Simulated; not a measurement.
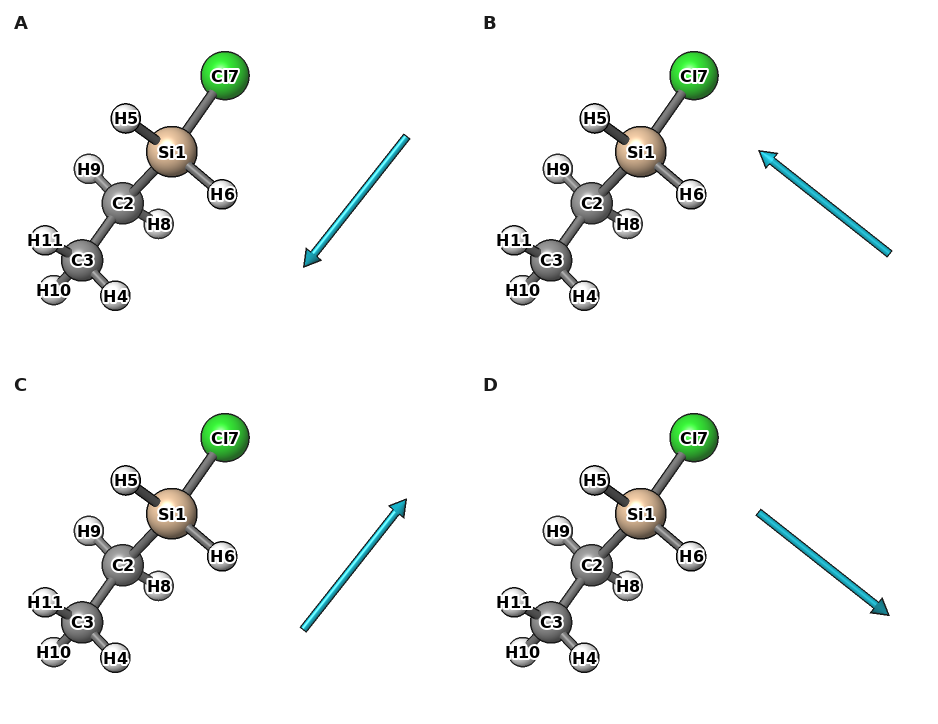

The same molecule four times, each with an arrow. The geometry was computed by an optimisation with PBE0-D4/def2-TZVP. Level of theory: RKS PBE0-D4/def2-TZVP.

> Which arrow points along the dipole moment, from the negative to the positive end?

A. The dipole moment is 1.99 D; it points from the side of Cl7 to the side of H10 (the outermost atoms at the two ends).

Timing: the PBE0-D4/def2-TZVP vibrational analysis behind this (11 atoms in its input) needed 1.8 min of wall time on 4 threads of Arm Neoverse V2. The host was shared with other jobs. The program was a development build.
